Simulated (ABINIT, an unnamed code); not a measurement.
# TiO2 (P-3m1): modes at Γ and the response to a field

Aim: the zone-centre modes of TiO2 (P-3m1).

Program: ABINIT 10.8.3. Level of theory: DFT LDA, scalar-relativistic, plane waves, PseudoDojo norm-conserving pseudopotentials. Results are calculated unless marked as measured.

The structure was built from a prototype and need not be the compound's stable phase.

### Step 1. Set-up

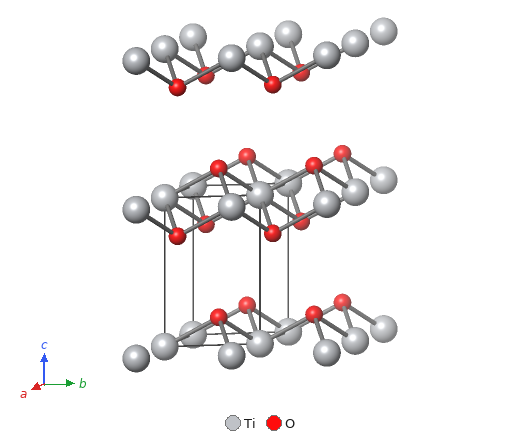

The cell as given, slightly off an axis (titanium light grey, oxygen red). 2×2×2 cells are drawn. Bonds to atoms that aren't drawn are left out. Some periodic images of atoms are drawn too.

### Step 2. Relaxing the cell and atoms

The harmonic expansion needs vanishing forces, and a free crystal bears no stress, so cell and atoms are brought to rest. Stress is more sensitive to the basis than forces are: the last 3 Ha under the cutoff are smoothed with ecutsm, and the cutoff is raised above that of the later runs.

The starting cell comes from a relaxation made beforehand in the unnamed code (LDA, PseudoDojo NC).

The input, relax.abi:

```
# relaxation
ionmov 2
optcell 2
dilatmx 1.08
ntime 40
tolmxf 1.0d-05
tolvrs 1.0d-14
prtwf 0
prtden 0
chksymtnons 0

# basis, mesh and filling
ecut 47.0
ecutsm 3.0
ngkpt 9 9 4
nshiftk 1
shiftk 0.0 0.0 0.0
istwfk *1
occopt 1
nband 12
nstep 100
diemac 9.0
prtebands 0
prtgsr 0
useylm 1

# cell and atoms
acell 3*1.0 Angstrom
rprim 
    2.935903504 -2.9152e-06 0.0
    -1.467949227 2.542568475 0.0
    0.0 0.0 4.499371297
ntypat 2
znucl 22 8
natom 3
typat 1 2 2
xred 
    0.0 0.0 0.0
    1/3 2/3 0.2110081338
    2/3 1/3 0.7889918662
pp_dirpath "./pseudo"
pseudos "Ti.upf, O.upf"
```

On the command line:

```bash
$ OMP_NUM_THREADS=1 mpirun -n 4 abinit relax.abi > relax.log
```

Numbers of over 12 decimals in the logs are rounded to 6 here.

relax.abo, the main output file:

```text
[banners, grids, parts of the stress and lines that vanish by symmetry left out]
- input  file    -> relax.abi
- output file    -> relax.abo
- root for input  files -> relaxi
[...]
Symmetries : space group P-3 m 1 (#164); Bravais hP (primitive hexag.)
[...]
mpw =        4422          nfft =       96000          nkpt =          43
[...]
== DATASET  1 ==================================================================
[...]
cutoff_energies: {ecut:  47.0, pawecutdg:  -1.0, }
[...]
ETOT  1  -92.122259238105    -9.212E+01 2.105E-01 1.824E+03
 ETOT  2  -89.601199953167     2.521E+00 8.827E-02 2.188E+04
 ETOT  3  -92.486898471826    -2.886E+00 1.073E-01 2.414E+02
 ETOT  4  -92.505000601514    -1.810E-02 7.337E-02 2.089E+02
 ETOT  5  -92.525954032236    -2.095E-02 3.215E-02 4.154E+01
[...]
At SCF step   24       vres2   =  8.11E-15 < tolvrs=  1.00E-14 =>converged.
[...]
sigma(1 1)=  5.26192013E-07  sigma(3 2)=  0.00000000E+00
  sigma(2 2)=  5.26193259E-07  sigma(3 1)=  0.00000000E+00
  sigma(3 3)=  4.50941272E-07  sigma(2 1)= -1.82599018E-12
[...]
convergence: {deltae:  1.350E-12, res2:  8.109E-15, residm:  8.626E-14, diffor: null, }
etotal    :  -9.25312311E+01
[...]
ETOT  1  -92.531230996249    -9.253E+01 3.477E-09 2.761E-03
[...]
At SCF step   16       vres2   =  7.47E-15 < tolvrs=  1.00E-14 =>converged.
[...]
sigma(1 1)=  1.05481602E-07  sigma(3 2)=  0.00000000E+00
  sigma(2 2)=  1.05482848E-07  sigma(3 1)=  0.00000000E+00
  sigma(3 3)=  2.06350625E-07  sigma(2 1)= -1.82609313E-12
[...]
convergence: {deltae: -8.953E-13, res2:  7.466E-15, residm:  2.116E-18, diffor: null, }
etotal    :  -9.25312311E+01
[...]
ETOT  1  -92.531231105204    -9.253E+01 2.234E-07 3.030E-04
[...]
At SCF step   15       vres2   =  4.00E-16 < tolvrs=  1.00E-14 =>converged.
[...]
sigma(1 1)= -3.80756476E-08  sigma(3 2)=  0.00000000E+00
  sigma(2 2)= -3.80744016E-08  sigma(3 1)=  0.00000000E+00
  sigma(3 3)=  1.31620721E-07  sigma(2 1)= -1.82615372E-12
[...]
convergence: {deltae: -3.297E-12, res2:  3.995E-16, residm:  6.799E-19, diffor: null, }
etotal    :  -9.25312311E+01
[...]
ETOT  1  -92.531231093482    -9.253E+01 4.023E-10 4.310E-04
[...]
At SCF step   15       vres2   =  2.02E-15 < tolvrs=  1.00E-14 =>converged.
[...]
sigma(1 1)= -2.07068488E-07  sigma(3 2)=  0.00000000E+00
  sigma(2 2)= -2.07067242E-07  sigma(3 1)=  0.00000000E+00
  sigma(3 3)=  5.58712381E-08  sigma(2 1)= -1.82627186E-12
[...]
convergence: {deltae:  3.695E-12, res2:  2.019E-15, residm:  2.285E-18, diffor: null, }
etotal    :  -9.25312311E+01
[...]
ETOT  1  -92.531231023366    -9.253E+01 3.004E-08 9.484E-04
[...]
sigma(1 1)= -4.07843276E-07  sigma(3 2)=  0.00000000E+00
  sigma(2 2)= -4.07842030E-07  sigma(3 1)=  0.00000000E+00
[...]
convergence: {deltae: -1.421E-13, res2:  6.006E-15, residm:  2.069E-20, diffor: null, }
etotal    :  -9.25312311E+01
[...]
ETOT  1  -92.531230918275    -9.253E+01 1.392E-09 1.478E-03
[...]
convergence: {deltae: -6.963E-13, res2:  8.651E-17, residm:  3.564E-19, diffor: null, }
etotal    :  -9.25312311E+01
[...]
ETOT  1  -92.531230923416    -9.253E+01 4.062E-06 1.855E-03
[...]
convergence: {deltae:  1.350E-12, res2:  2.619E-15, residm:  5.875E-18, diffor: null, }
etotal    :  -9.25312311E+01
[...]
ETOT  1  -92.531231077338    -9.253E+01 2.074E-10 8.556E-04
[...]
convergence: {deltae: -4.121E-13, res2:  2.416E-15, residm:  2.559E-18, diffor: null, }
etotal    :  -9.25312311E+01
[...]
ETOT  1  -92.531231128118    -9.253E+01 1.064E-11 1.073E-04
[...]
At SCF step   14       vres2   =  9.93E-15 < tolvrs=  1.00E-14 =>converged.
[...]
sigma(2 2)=  9.74495275E-09  sigma(3 1)=  0.00000000E+00
  sigma(3 3)=  1.03108792E-07  sigma(2 1)= -1.82729260E-12
[...]
convergence: {deltae:  2.601E-12, res2:  9.932E-15, residm:  8.873E-19, diffor: null, }
etotal    :  -9.25312311E+01
[...]
ETOT  1  -92.531231132721    -9.253E+01 1.214E-11 2.895E-06
[...]
ETOT 10  -92.531231133163    -2.842E-14 1.329E-17 1.183E-13
 ETOT 11  -92.531231133163     2.984E-13 7.500E-18 3.503E-15
 At SCF step   11       vres2   =  3.50E-15 < tolvrs=  1.00E-14 =>converged.
[...]
sigma(1 1)=  4.08682452E-08  sigma(3 2)=  0.00000000E+00
  sigma(2 2)=  4.08694919E-08  sigma(3 1)=  0.00000000E+00
  sigma(3 3)=  5.99274633E-08  sigma(2 1)= -1.82728692E-12
[...]
convergence: {deltae:  2.984E-13, res2:  3.503E-15, residm:  7.500E-18, diffor: null, }
etotal    :  -9.25312311E+01
[...]
At Broyd/MD step  10, gradients are converged :
[...]
sigma(1 1)=  4.08682452E-08  sigma(3 2)=  0.00000000E+00
  sigma(2 2)=  4.08694919E-08  sigma(3 1)=  0.00000000E+00
  sigma(3 3)=  5.99274633E-08  sigma(2 1)= -1.82728692E-12
[...]
- sigma(1 1)=  1.20238529E-03  sigma(3 2)=  0.00000000E+00
- sigma(2 2)=  1.20242197E-03  sigma(3 1)=  0.00000000E+00
- sigma(3 3)=  1.76312684E-03  sigma(2 1)= -5.37606373E-08
[...]
fcart      4.7485738528E-33  4.7822978229E-27 -0.0000000000E+00
           strten      4.0868245189E-08  4.0869491938E-08  5.9927463304E-08
================================================================================

[key lines of the parts left out:]
pressure_GPa:  -1.3893E-03
Total energy (etotal) [Ha]= -9.25312311331627E+01
```

Run time: 3.9 min. Hardware: 4 MPI ranks of Intel Xeon Platinum 8488C (Sapphire Rapids), shared host; 15 min of CPU time.

Little changed from the start: no atom moved by 0.005 Å and no cell edge by 0.1 %.

Numbers from this step:

| Quantity | Value |
| --- | --- |
| volume per atom | 11.19 Å³ |
| pressure | -0.001389 GPa |

### Step 3. Self-consistent run for the response

The response is built on these wavefunctions, so the potential is converged far more tightly than an energy would need. The mesh is shifted off Γ, since shifted meshes converge sums over the zone faster.

The input, gs.abi:

```
# ground state
tolvrs 1.0d-16
prtden 1
prtwf 1

# basis, mesh and filling
ecut 38.0
ngkpt 9 9 4
nshiftk 1
shiftk 0.0 0.0 0.5
istwfk *1
occopt 1
nband 12
nstep 100
diemac 9.0
prtebands 0
prtgsr 0
useylm 1

# cell and atoms
acell 3*1.0 Angstrom
rprim 
    2.935835574 -2.9153e-06 0.0
    -1.467915262 2.542509646 0.0
    0.0 0.0 4.497898741
ntypat 2
znucl 22 8
natom 3
typat 1 2 2
xred 
    0.0 0.0 0.0
    1/3 2/3 0.2110800915
    2/3 1/3 0.7889199085
pp_dirpath "./pseudo"
pseudos "Ti.upf, O.upf"
```

On the command line:

```bash
$ OMP_NUM_THREADS=1 mpirun -n 4 abinit gs.abi > gs.log
```

gs.abo, the main output file:

```text
[banners, grids, parts of the stress and lines that vanish by symmetry left out]
- input  file    -> gs.abi
- output file    -> gs.abo
- root for input  files -> gsi
[...]
Symmetries : space group P-3 m 1 (#164); Bravais hP (primitive hexag.)
[...]
mpw =        2556          nfft =       49152          nkpt =          38
[...]
== DATASET  1 ==================================================================
[...]
cutoff_energies: {ecut:  38.0, pawecutdg:  -1.0, }
[...]
ETOT  1  -92.132943310644    -9.213E+01 2.476E-01 9.470E+02
 ETOT  2  -89.437448622875     2.695E+00 1.045E-01 1.189E+04
 ETOT  3  -92.484187959082    -3.047E+00 1.221E-01 1.117E+02
 ETOT  4  -92.499597954267    -1.541E-02 2.585E-01 1.158E+02
 ETOT  5  -92.526007295434    -2.641E-02 9.882E-03 2.212E+01
[...]
ETOT 25  -92.530972684736     1.421E-13 2.228E-14 6.285E-16
 ETOT 26  -92.530972684735     3.553E-13 1.363E-14 1.336E-17
 At SCF step   26       vres2   =  1.34E-17 < tolvrs=  1.00E-16 =>converged.
[...]
sigma(1 1)=  1.76272285E-05  sigma(3 2)=  0.00000000E+00
  sigma(2 2)=  1.76272292E-05  sigma(3 1)=  0.00000000E+00
  sigma(3 3)=  1.77659585E-05  sigma(2 1)= -1.39297717E-12
[...]
convergence: {deltae:  3.553E-13, res2:  1.336E-17, residm:  1.363E-14, diffor: null, }
etotal    :  -9.25309727E+01
[...]
sigma(1 1)=  1.76272285E-05  sigma(3 2)=  0.00000000E+00
  sigma(2 2)=  1.76272292E-05  sigma(3 1)=  0.00000000E+00
  sigma(3 3)=  1.77659585E-05  sigma(2 1)= -1.39297717E-12
[...]
- sigma(1 1)=  5.18610969E-01  sigma(3 2)=  0.00000000E+00
- sigma(2 2)=  5.18610989E-01  sigma(3 1)=  0.00000000E+00
- sigma(3 3)=  5.22692545E-01  sigma(2 1)= -4.09828032E-08
[...]
fcart      2.5884308125E-28 -6.4262129523E-27 -0.0000000000E+00
           strten      1.7627228540E-05  1.7627229226E-05  1.7765958498E-05
================================================================================

[key lines of the parts left out:]
pressure_GPa:  -5.1997E-01
```

It took 18 s on 4 MPI ranks; 71 s of CPU time.

This step gave:

```yaml
pressure: -0.5200 GPa
```

The cell stands at -0.52 GPa: the relaxation ran with a smoothed and higher cutoff and on another k mesh.

### Step 4. Empty bands

Empty bands on the ground state's density check that the gap assumed so far is there in this cell.

The input, gap.abi:

```
# empty bands on the ground state's density
iscf -2
getden_filepath "gso_DEN"
tolwfr 1.0d-12
nbdbuf 2
prtwf 0

# basis, mesh and filling
ecut 38.0
ngkpt 9 9 4
nshiftk 1
shiftk 0.0 0.0 0.0
istwfk *1
occopt 1
nband 16
nstep 100
diemac 9.0
prtebands 0
prtgsr 0
useylm 1

# cell and atoms
acell 3*1.0 Angstrom
rprim 
    2.935835574 -2.9153e-06 0.0
    -1.467915262 2.542509646 0.0
    0.0 0.0 4.497898741
ntypat 2
znucl 22 8
natom 3
typat 1 2 2
xred 
    0.0 0.0 0.0
    1/3 2/3 0.2110800915
    2/3 1/3 0.7889199085
pp_dirpath "./pseudo"
pseudos "Ti.upf, O.upf"
```

On the command line:

```bash
$ OMP_NUM_THREADS=1 mpirun -n 4 abinit gap.abi > gap.log
```

gap.abo, the main output file:

```text
[banners, grids, parts of the stress and lines that vanish by symmetry left out]
- input  file    -> gap.abi
- output file    -> gap.abo
- root for input  files -> gapi
[...]
Symmetries : space group P-3 m 1 (#164); Bravais hP (primitive hexag.)
[...]
mpw =        2556          nfft =       49152          nkpt =          43
[...]
== DATASET  1 ==================================================================
[...]
cutoff_energies: {ecut:  38.0, pawecutdg:  -1.0, }
[...]
-outvars: echo values of variables after computation
            acell      1.8897261259E+00  1.8897261259E+00  1.8897261259E+00 Bohr
================================================================================
```

The job ended after 13 s (4 MPI ranks).

Read from the output:

```yaml
gap_on_the_k_mesh: 2.604 eV
```

In this cell the gap on the mesh is 2.6 eV, indirect (smallest direct 2.8 eV), so fixed occupations hold.

### Step 5. Zone-centre response

The derivative of the wavefunctions by k comes first, since the response to a field is built on it; then the field and the displacements that symmetry doesn't supply are solved at q = 0.

It reads the wavefunctions written in step 3.

The input, dfpt_gamma.abi:

```
ndtset 2

# common to the responses
getwfk_filepath "gso_WFK"
kptopt 2
nqpt 1
qpt 0.0 0.0 0.0
asr 0
chneut 0

# d/dk
rfelfd1 2
rfdir1 1 1 1
iscf1 -3
tolwfr1 1.0d-20

# displacements, field
rfphon2 1
rfatpol2 1 3
rfdir2 1 1 1
rfelfd2 3
getddk2 1
tolvrs2 1.0d-10
prtwf2 0

# basis, mesh and filling
ecut 38.0
ngkpt 9 9 4
nshiftk 1
shiftk 0.0 0.0 0.5
istwfk *1
occopt 1
nband 12
nstep 100
diemac 9.0
prtebands 0
prtgsr 0
useylm 1

# cell and atoms
acell 3*1.0 Angstrom
rprim 
    2.935835574 -2.9153e-06 0.0
    -1.467915262 2.542509646 0.0
    0.0 0.0 4.497898741
ntypat 2
znucl 22 8
natom 3
typat 1 2 2
xred 
    0.0 0.0 0.0
    1/3 2/3 0.2110800915
    2/3 1/3 0.7889199085
pp_dirpath "./pseudo"
pseudos "Ti.upf, O.upf"
```

On the command line:

```bash
$ OMP_NUM_THREADS=1 mpirun -n 4 abinit dfpt_gamma.abi > dfpt_gamma.log
```

dfpt_gamma.abo, the main output file:

```text
[banners, grids, parts of the stress and lines that vanish by symmetry left out]
- input  file    -> dfpt_gamma.abi
- output file    -> dfpt_gamma.abo
- root for input  files -> dfpt_gammai
[...]
DATASET    1 : space group P-3 m 1 (#164); Bravais hP (primitive hexag.)
[...]
nfft =       49152          nkpt =         162
[...]
DATASET    2 : space group P-3 m 1 (#164); Bravais hP (primitive hexag.)
[...]
nfft =       49152          nkpt =         162
[...]
== DATASET  1 ==================================================================
[...]
cutoff_energies: {ecut:  38.0, pawecutdg:  -1.0, }
[...]
-  8.00000   6.00000  201201                  znucl, zion, pspdat
[...]
Perturbation : derivative vs k along direction   1
[...]
-ETOT  1  -38.044925097338     -3.804E+01 6.477E-01 0.000E+00
 ETOT  2  -39.300357504225     -1.255E+00 2.379E-01 0.000E+00
 ETOT  3  -39.421039365556     -1.207E-01 2.753E-02 0.000E+00
 ETOT  4  -39.438607856930     -1.757E-02 7.214E-03 0.000E+00
 ETOT  5  -39.441649916907     -3.042E-03 1.932E-03 0.000E+00
[...]
At SCF step   38   max residual=  9.99E-21 < tolwfr=  1.00E-20 =>converged.
[...]
Perturbation : derivative vs k along direction   2
[...]
-ETOT  1  -38.042621680606     -3.804E+01 6.477E-01 0.000E+00
[...]
At SCF step   37   max residual=  9.99E-21 < tolwfr=  1.00E-20 =>converged.
[...]
Perturbation : derivative vs k along direction   3
[...]
-ETOT  1  -12.358667663998     -1.236E+01 1.080E-01 0.000E+00
[...]
At SCF step   31   max residual=  9.99E-21 < tolwfr=  1.00E-20 =>converged.
[...]
1        1       1.1949141666   -0.0000000000
     1        2      -0.4139311690   -0.0000000000
     1        3       0.0000000000    0.0000000000
     2        1      -0.4139311690   -0.0000000000
     2        2       0.7169498157    0.0000000000
     2        3       0.0000000000    0.0000000000
     3        1       0.0000000000    0.0000000000
     3        2       0.0000000000    0.0000000000
     3        3       0.5592307659    0.0000000000
[...]
== DATASET  2 ==================================================================
[...]
cutoff_energies: {ecut:  38.0, pawecutdg:  -1.0, }
[...]
Perturbation : displacement of atom   1   along direction   1
[...]
-ETOT  1   10.926038061036     -2.838E+03 1.604E+01 1.705E+03
[...]
At SCF step   19       vres2   =  1.79E-11 < tolvrs=  1.00E-10 =>converged.
[...]
Perturbation : displacement of atom   1   along direction   3
[...]
-ETOT  1   41.896132647620     -7.075E+03 4.079E+01 1.284E+04
[...]
At SCF step   25       vres2   =  1.95E-11 < tolvrs=  1.00E-10 =>converged.
[...]
Perturbation : displacement of atom   2   along direction   1
[...]
-ETOT  1   7.495386     -1.830E+03 1.311E+00 1.403E+03
[...]
At SCF step   22       vres2   =  6.13E-12 < tolvrs=  1.00E-10 =>converged.
[...]
Perturbation : displacement of atom   2   along direction   3
[...]
-ETOT  1   19.324354494246     -4.390E+03 1.877E+00 8.286E+03
[...]
At SCF step   22       vres2   =  4.60E-11 < tolvrs=  1.00E-10 =>converged.
[...]
Perturbation : homogeneous electric field along direction   1
[...]
-ETOT  1  -177.35228253486     -1.774E+02 6.616E+01 3.169E+03
[...]
At SCF step   21       vres2   =  1.68E-11 < tolvrs=  1.00E-10 =>converged.
[...]
Perturbation : homogeneous electric field along direction   3
[...]
-ETOT  1   25.045914265999      2.505E+01 5.413E+00 2.008E+05
[...]
ETOT 22  -19.497707982156     -7.319E-13 9.564E-14 7.911E-10
 ETOT 23  -19.497707982156     -4.974E-14 1.314E-14 3.313E-11
 At SCF step   23       vres2   =  3.31E-11 < tolvrs=  1.00E-10 =>converged.
[...]
Dielectric tensor, in cartesian coordinates,
[...]
1    5   1    5         7.1846131921        -0.0000000000
   1    5   2    5         0.0000000007        -0.0000000000
   1    5   3    5        -0.0000000000        -0.0000000000
   2    5   1    5         0.0000000007        -0.0000000000
   2    5   2    5         7.1846131918        -0.0000000000
   2    5   3    5        -0.0000000000        -0.0000000000
   3    5   1    5        -0.0000000000        -0.0000000000
   3    5   2    5        -0.0000000000        -0.0000000000
   3    5   3    5         2.9790210305        -0.0000000000
  Effective charges, in cartesian coordinates,
[...]
1    1   1    5         6.9869141384         0.0000000000
   2    1   1    5         0.0000000000         0.0000000000
   3    1   1    5         0.0000000000         0.0000000000
   1    2   1    5        -3.4943876182         0.0000000000
   2    2   1    5         0.0000000000         0.0000000000
[...]
Effective charges, in cartesian coordinates,
[...]
2    5   1    3         0.0000000000         0.0000000000
   3    5   1    3         0.0000000000         0.0000000000
   1    5   2    3         0.0000000000         0.0000000000
   2    5   2    3        -3.4943873942         0.0000000000
   3    5   2    3         0.0000000000         0.0000000000
   1    5   3    3         0.0000000000         0.0000000000
   2    5   3    3         0.0000000000         0.0000000000
   3    5   3    3        -1.0045757129         0.0000000000
  Phonon wavevector (reduced coordinates) :  0.00000  0.00000  0.00000
 Phonon energies in Hartree :
[...]
Phonon frequencies in cm-1    :
-  1.741249E+00  1.741249E+00  3.408817E+00  2.064822E+02  2.064822E+02
-  5.177559E+02  5.177559E+02  5.595429E+02  6.069359E+02
  Phonon at Gamma, with non-analyticity in the
[...]
Phonon energies in Hartree :
[...]
Phonon frequencies in cm-1    :
-  1.741249E+00  1.741399E+00  3.408817E+00  2.064822E+02  5.177559E+02
-  5.177559E+02  5.595429E+02  6.069359E+02  7.496627E+02
  Phonon at Gamma, with non-analyticity in the
[...]
Phonon energies in Hartree :
[...]
Phonon frequencies in cm-1    :
-  1.741249E+00  1.741398E+00  3.408817E+00  2.064822E+02  5.177559E+02
-  5.177559E+02  5.595429E+02  6.069359E+02  7.496627E+02
  Phonon at Gamma, with non-analyticity in the
[...]
Phonon energies in Hartree :
[...]
Phonon frequencies in cm-1    :
-  1.741249E+00  1.741249E+00  3.408850E+00  2.064822E+02  2.064822E+02
-  5.177559E+02  5.177559E+02  6.069359E+02  6.454566E+02
[...]
fcart2     0.0000000000E+00  0.0000000000E+00  0.0000000000E+00
           strten2     0.0000000000E+00  0.0000000000E+00  0.0000000000E+00
================================================================================
```

Wall time 8.2 min (4 MPI ranks); 33 min of CPU time.

Read from the output:

| Property | Result |
| --- | --- |
| miss of the charge sum rule | 0.001861 e |
| largest acoustic frequency at the zone centre before the sum rule | 3.41 cm⁻¹ |
| highest optical zone-centre mode (no LO-TO term) | 606.9 cm⁻¹ |
| lowest optical zone-centre mode | 206.5 cm⁻¹ |
| mean high-frequency dielectric constant | 5.783 |
| largest Born charge in size (third of the trace) | 5.328 e |

Born charge (rows field, columns displacement), before the sum rule (e), principal values of the symmetric part by kind of site:

```csv
atom,atoms with these values,low,middle,high,mean
Ti1,1,2.01,6.99,6.99,5.33
O2,2,-3.49,-3.49,-1.00,-2.66
```

In full for Ti1:

```
6.99 0.00 0.00
0.00 6.99 0.00
0.00 0.00 2.01
```

High-frequency dielectric tensor:

```
7.18 0.00 0.00
0.00 7.18 0.00
0.00 0.00 2.98
```

The acoustic modes at Γ come out as far as 3.4 cm⁻¹ from zero, where they should vanish, a small numerical error; the Born charges miss their sum rule by 0.0019 e, which is good.

(Part 1 of 2 ends here.)

[Host names and launcher messages were left out of these logs when they were recorded.]

[Logs are printed without paths, hosts, clocks, repeated set-up lines and the standing remarks that a program may print on its own settings, such as how far it seeks lower states.]

[Hosts, paths, dates, database ids (printed as entryN), source tags and the programs' standing remarks are cut or masked in the printed files.]
